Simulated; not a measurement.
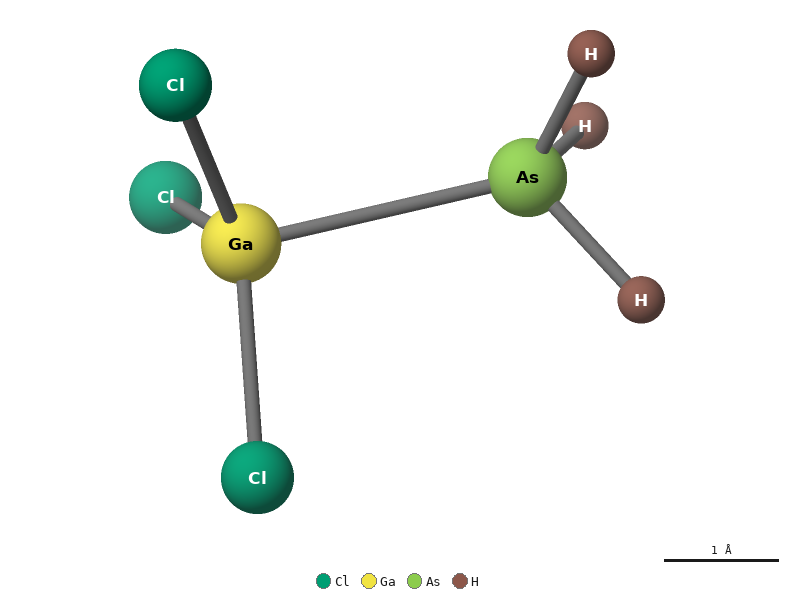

Starting geometry of the run.

Input file:

```yaml
crystal:
  periodic: [false, false, false]
  atoms:
    - {symbol: Cl, position_ang: [-0.562334, -1.963931, 1.891773]}
    - {symbol: Ga, position_ang: [0.446564, -1.364392, 0.090323]}
    - {symbol: Cl, position_ang: [2.572355, -1.065585, 0.216914]}
    - {symbol: Cl, position_ang: [-0.319377, -2.142784, -1.761879]}
    - {symbol: As, position_ang: [-0.350047, 1.112392, -0.086344]}
    - {symbol: H, position_ang: [-1.278744, 1.642638, 0.970688]}
    - {symbol: H, position_ang: [0.693866, 2.194300, -0.062632]}
    - {symbol: H, position_ang: [-1.110085, 1.530162, -1.314645]}
basis:
  gaussian: {orbitals: "6-31G*"}
hamiltonian: {xc: {name: r2SCAN}}
correlation: {method: rpa}
md: {timestep: 0.5 fs, n_steps: 20, ensemble: nvt_nose_hoover, temperature: 300, initial_velocities: maxwell_boltzmann, seed: 786}
```

It was started with:

```sh
dft run in.yaml --threads 4 --pin off --events-out ev --progress --plain --max-ram 11315MiB
```

Output:

```
Error: forces are implemented only for Hartree–Fock and Kohn–Sham states of molecules, for MP2, coupled cluster and FCI on these and for active spaces without a correction or with SC-NEVPT2: ask for no forces
```

The input was rejected before any iteration.

Timing: the calculation behind this (8 atoms in its input) lasted 0.05 s of wall time on 4 threads of Arm Neoverse V1. The host was shared, and the program was a development build.
